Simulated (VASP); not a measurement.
**AlCo (Pm-3m) under biaxial strain in the (111) plane**

How do stress and energy of AlCo follow biaxial strain in the (111) plane?

Main program and level: VASP 6.6.1; PBEsol, no spin polarisation; plane waves and PAW (Co, Al); cell typed or built by script, in the first sound run; inputs show where later runs differ.

## Step 1: The structure

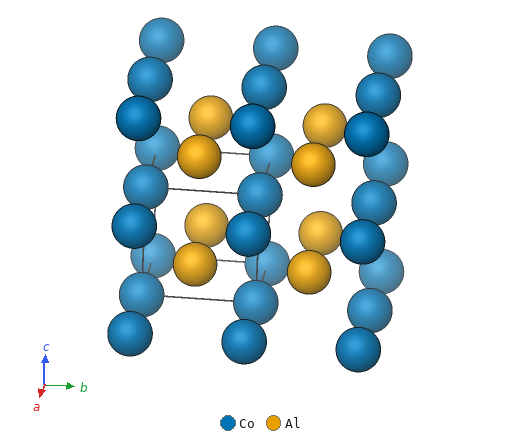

Start, viewed slightly off an axis; cobalt blue, aluminium orange. 2×2×2 cells are drawn. Some periodic images of atoms are drawn too.

Structure file:

```cif
data_structure
_symmetry_space_group_name_H-M 'Pm-3m'
_symmetry_Int_Tables_number 221
_cell_length_a 2.8620
_cell_length_b 2.8620
_cell_length_c 2.8620
_cell_angle_alpha 90.000
_cell_angle_beta 90.000
_cell_angle_gamma 90.000
_cell_volume 23.44
loop_
_atom_site_label
_atom_site_type_symbol
_atom_site_symmetry_multiplicity
_atom_site_Wyckoff_symbol
_atom_site_fract_x
_atom_site_fract_y
_atom_site_fract_z
_atom_site_occupancy
Co1 Co 1 a 0.00000 0.00000 0.00000 1
Al1 Al 1 b 0.50000 0.50000 0.50000 1
```

## Step 2: Relax the crystal, PBEsol

The series starts from the cell that this level prefers, so that zero strain is near zero stress.

This step took 2 runs in a row; the last is shown.

Level: PBEsol, no spin polarisation; plane waves and PAW (Co, Al); cell typed or built by script.

INCAR

```
SYSTEM = AlCo
PREC = Accurate
ENCUT = 450
EDIFF = 1E-07
NELM = 120
ISMEAR = 1
SIGMA = 0.15
LREAL = .FALSE.
ALGO = Normal
GGA = PS
NBANDS = 12
LASPH = .TRUE.
LORBIT = 11
LWAVE = .FALSE.
LCHARG = .FALSE.
KPAR = 8
IBRION = 2
NSW = 40
ISIF = 3
EDIFFG = -0.005
POTIM = 0.4
```

POSCAR

```
AlCo
1.0
    2.8224832103      0.0000000000      0.0000000000
    0.0000000000      2.8224832103      0.0000000000
    0.0000000000      0.0000000000      2.8224832103
Co Al
1 1
Direct
    0.0000000000      0.0000000000      0.0000000000
    0.5000000000      0.5000000000      0.5000000000
```

KPOINTS

```
Automatic mesh
0
Gamma
17 17 17
0 0 0
```

The projector-augmented-wave data sets are Co and Al (PBE family, release 64).

Run with:

```
$ mpirun -np 8 vasp_std
```

The program printed:

```text
[banner, memory and clock lines left out]
running    8 mpi-ranks, on    1 nodes
[...]
|                                                                             |
|           W    W    AA    RRRRR   N    N  II  N    N   GGGG   !!!           |
|           W    W   A  A   R    R  NN   N  II  NN   N  G    G  !!!           |
|           W    W  A    A  R    R  N N  N  II  N N  N  G       !!!           |
|           W WW W  AAAAAA  RRRRR   N  N N  II  N  N N  G  GGG   !            |
|           WW  WW  A    A  R   R   N   NN  II  N   NN  G    G                |
|           W    W  A    A  R    R  N    N  II  N    N   GGGG   !!!           |
|                                                                             |
|     For optimal performance we recommend to set                             |
|       NCORE = 2 up to number-of-cores-per-socket                            |
|     NCORE specifies how many cores store one orbital (NPAR=cpu/NCORE).      |
|     This setting can greatly improve the performance of VASP for DFT.       |
[...]
|     You enforced a specific xc type in the INCAR file but a different       |
|     [... a line on the potential file left out ...]
|     I HOPE YOU KNOW WHAT YOU ARE DOING!                                     |
|                                                                             |

 LDA part: xc-table for (Slater+PW92), standard interpolation
 POSCAR, INCAR and KPOINTS ok, starting setup
[...]
entering main loop
       N       E                     dE             d eps       ncg     rms          rms(c)
DAV:   1     0.337421631515E+02    0.33742E+02   -0.47769E+03  4000   0.938E+02
DAV:   2    -0.135789694854E+02   -0.47321E+02   -0.43698E+02  4100   0.171E+02
DAV:   3    -0.149819774637E+02   -0.14030E+01   -0.13930E+01  4796   0.358E+01
DAV:   4    -0.150038783567E+02   -0.21901E-01   -0.21894E-01  4500   0.404E+00
[...]
DAV:  11    -0.130812698631E+02    0.20989E-04   -0.25878E-05  4932   0.504E-02    0.107E-02
DAV:  12    -0.130812695183E+02    0.34478E-06   -0.83690E-07  5056   0.975E-03    0.500E-03
DAV:  13    -0.130812695283E+02   -0.99346E-08   -0.14912E-07  3312   0.260E-03
   1 F= -.13081270E+02 E0= -.13082005E+02  d E =-.130813E+02
[...]
reached required accuracy - stopping structural energy minimisation
```

Elapsed: 8.8 s, on 8 MPI ranks of AMD EPYC 7R43, shared host; peak memory 0.97 GiB; 64 s of CPU time.

The logs omit lines about the potential files and the build; timing stands in the text.

From OUTCAR (step 2):

```text
  Total       -0.0049179     -0.0049179     -0.0049179      0.0000000      0.0000000      0.0000000
  in kB       -0.3504286     -0.3504286     -0.3504286      0.0000000      0.0000000      0.0000000
  external PRESSURE =      -0.3504286 kB  Pullay stress =       0.0000000 kB

 POSITION                                       TOTAL-FORCE (eV/Angst)
 -----------------------------------------------------------------------------------
      0.00000      0.00000      0.00000         0.000000      0.000000      0.000000
      1.41124      1.41124      1.41124         0.000000      0.000000      0.000000
 -----------------------------------------------------------------------------------
    total drift:                               -0.000000      0.000000     -0.000000

  FREE ENERGIE OF THE ION-ELECTRON SYSTEM (eV)
  ---------------------------------------------------
  free  energy   TOTEN  =       -13.0812695283 eV

  energy  without entropy=      -13.0834760189  energy(sigma->0) =      -13.08200503

 reached required accuracy - stopping structural energy minimisation

[... 3 further parts left out ...]
[key lines of the parts left out:]
E-fermi :  10.8507
```

Read from the output:

```
energy(sigma→0) of the program : -13.0820 eV
stress, compression positive   : -0.04 along [111], -0.04 across it (mean), GPa
volume                         : 22.485 Å³
ionic steps                    : 1
```

## Step 3: Strain along the normal, PBEsol

One member in full: the plane is strained by -0.5 %, and the strain along the normal is moved by secant steps until the normal stress is under 0.012 GPa or five steps are spent; the atoms relax at each step.

This step took 3 runs, each at a new trial strain with the atoms of the one before; the last is shown.

Level: PBEsol, no spin polarisation; plane waves and PAW (Co, Al); cell typed or built by script.

INCAR: that of step 2 with these lines changed.

```diff
@@ -15,7 +15,7 @@
 LCHARG = .FALSE.
-KPAR = 8
-IBRION = 2
-NSW = 40
-ISIF = 3
-EDIFFG = -0.005
-POTIM = 0.4
+KPAR = 2
+IBRION = 1
+NSW = 25
+ISIF = 2
+EDIFFG = -0.004
+POTIM = 0.3
```

POSCAR

```
AlCo
1.0
    2.8152056410      0.0068348470      0.0068348470
    0.0068348470      2.8152056410      0.0068348470
    0.0068348470      0.0068348470      2.8152056410
Co Al
1 1
Direct
    0.0000000000      0.0000000000      0.0000000000
    0.5000000000      0.5000000000      0.5000000000
```

KPOINTS is that of step 2.

Run with:

```
$ mpirun -np 2 vasp_std
```

The program printed:

```text
[banner, memory and clock lines left out]
running    2 mpi-ranks, on    1 nodes
[...]
[... a notice as in an earlier step ...]

 LDA part: xc-table for (Slater+PW92), standard interpolation
 POSCAR, INCAR and KPOINTS ok, starting setup
[...]
entering main loop
       N       E                     dE             d eps       ncg     rms          rms(c)
DAV:   1     0.335499818858E+02    0.33550E+02   -0.48065E+03 11972   0.943E+02
DAV:   2    -0.135911413904E+02   -0.47141E+02   -0.43508E+02 12200   0.172E+02
DAV:   3    -0.149832129976E+02   -0.13921E+01   -0.13826E+01 14196   0.357E+01
DAV:   4    -0.150058433980E+02   -0.22630E-01   -0.22624E-01 13536   0.406E+00
[...]
DAV:  11    -0.130796209667E+02    0.21776E-04   -0.26122E-05 14512   0.504E-02    0.979E-03
DAV:  12    -0.130796206388E+02    0.32792E-06   -0.86878E-07 14912   0.987E-03    0.497E-03
DAV:  13    -0.130796206544E+02   -0.15649E-07   -0.14070E-07  9192   0.254E-03
   1 F= -.13079621E+02 E0= -.13080350E+02  d E =-.130796E+02
 BRION: g(F)=  0.382E-63 g(S)=  0.000E+00
 reached required accuracy - stopping structural energy minimisation
```

The job ended after 53 s (2 MPI ranks; peak memory 0.37 GiB).

OUTCAR, selected parts (step 3):

```text
  Total        0.2097630      0.2097630      0.2097630     -0.1048850     -0.1048850     -0.1048850
  in kB       15.0631801     15.0631801     15.0631801     -7.5318437     -7.5318437     -7.5318437
  external PRESSURE =      15.0631801 kB  Pullay stress =       0.0000000 kB

 POSITION                                       TOTAL-FORCE (eV/Angst)
 -----------------------------------------------------------------------------------
      0.00000      0.00000      0.00000         0.000000     -0.000000      0.000000
      1.41444      1.41444      1.41444        -0.000000      0.000000      0.000000
 -----------------------------------------------------------------------------------
    total drift:                               -0.000000      0.000000     -0.000000

  FREE ENERGIE OF THE ION-ELECTRON SYSTEM (eV)
  ---------------------------------------------------
  free  energy   TOTEN  =       -13.0796206544 eV

  energy  without entropy=      -13.0818089292  energy(sigma->0) =      -13.08035008

[... 1 part as in an earlier step ...]

[... 3 further parts left out ...]
[key lines of the parts left out:]
E-fermi :  10.9585
```

Read from the output:

```
energy(sigma→0) of the program : -13.0804 eV
stress, compression positive   : 0.00 along [111], 2.26 across it (mean), GPa
ionic steps                    : 1
```

## Step 4: All members

The other members went through these steps as far as the tables show, with the same cutoff and, step by step, the same mesh; 26 runs are not shown. The session took 0.81 core hours (wall time by ranks) on a shared machine.

| in-plane strain (%) | strain along the normal (%) | in-plane stress, tension positive (GPa) | energy above the unstrained row (meV/atom) |
| --- | --- | --- | --- |
| -2.000 | 1.025 | -9.627 | 13.290 |
| -1.500 | 0.739 | -7.091 | 7.426 |
| -1.000 | 0.476 | ? | ? |
| -0.500 | 0.226 | -2.260 | 0.828 |
| 0 | -0.009 | 0.027 | 0.000 |
| 0.500 | -0.231 | 2.225 | 0.752 |
| 1.000 | -0.443 | 4.334 | 3.028 |
| 1.500 | -0.644 | 6.351 | 6.775 |
| 2.000 | -0.836 | 8.278 | 11.934 |

## Step 5: Stress from the known rows

A least-squares parabola through the 8 rows shown, with e the strain in %: stress = − 0.1755 e² + 4.478 e + 0.02714 (GPa), r.m.s. residual 0.0038 GPa.

At e = -1 this predicts -4.627 GPa.

## Step 6: Prediction against calculation

The calculation gives -4.632 GPa, so the prediction is 0.005 GPa too high.

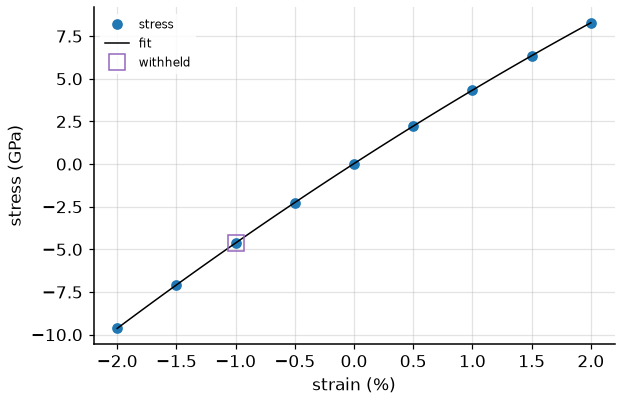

The rows, the fit and the withheld row.

Slopes at zero strain, from cubics through all rows: strain ratio -0.457, stress over strain 449 GPa.

## Step 7: What came out

```json
{
 "error of the predicted stress": "0.005 GPa",
 "ratio of normal to in-plane strain": "-0.457",
 "biaxial modulus": "449 GPa"
}
```

What this shows: As a check, the curvature of the energy gives 450 GPa for the same modulus (energy per volume = M × strain²), 0 % from the slope of the stress. These are static values: temperature and zero-point motion are left out. In a metal the slopes also depend on mesh and smearing, which were held through the series.

[Lines on the potential files, build, host, timing and source positions are cut from VASP's logs without a mark.]

[Logs are printed without paths, hosts, clocks, repeated set-up lines and the standing remarks that a program may print on its own settings, such as how far it seeks lower states.]

[Hosts, paths, dates, database ids (printed as entryN), source tags and the programs' standing remarks are cut or masked in the printed files.]

[In band tables of VASP the shares of atoms and orbitals are scaled to a sum of 1 inside the atoms' spheres.]
